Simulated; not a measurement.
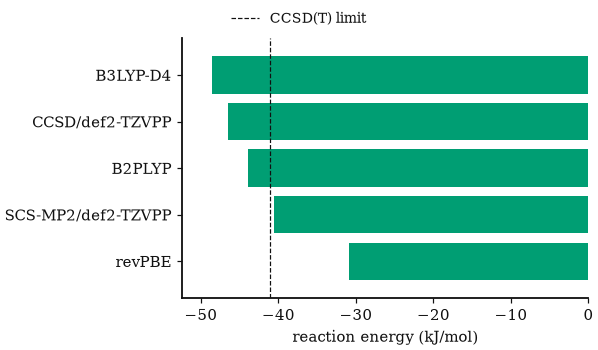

Electronic reaction energy of BNH₂BrCl (NB(Cl)Br) + SiH₄O (O[SiH3]) → BSiNH₅OCl (NB(Cl)O[SiH3]) + HBr (Br) (SMILES in brackets) at several levels (functionals in def2-TZVPP unless a basis is named), isolated molecules at PBE0-D4 triple-zeta geometries, minima by their frequencies, no zero-point or thermal terms. The line is frozen-core CCSD(T) at the basis limit (MP2 extrapolated from triple and quadruple zeta, plus CCSD(T) less MP2 in a smaller set). B2PLYP holds a correlation term that converges slowly with the basis, so part of the distance to the limit is basis error. No dispersion term is added to B2PLYP and revPBE. The distance of CCSD/def2-TZVPP and SCS-MP2/def2-TZVPP to the limit includes basis error.

**Which level comes closest to the line (CCSD(T) limit), and which misses most?**

Closest SCS-MP2/def2-TZVPP (−40.5 kJ/mol), against −41.1 kJ/mol; farthest revPBE (−30.9 kJ/mol).

**Give the values.**

```tsv
level	kJ/mol	less CCSD(T) limit
B3LYP-D4	−48.5	−7.4
CCSD/def2-TZVPP	−46.5	−5.4
B2PLYP	−44.0	−2.8
SCS-MP2/def2-TZVPP	−40.5	0.6
revPBE	−30.9	10.2
CCSD(T) limit	−41.1	0.0
```

Caveats: no scalar relativity up to krypton; outer-core shells are correlated without core-valence functions, which makes the correlated values less sure; one conformer of each flexible molecule.
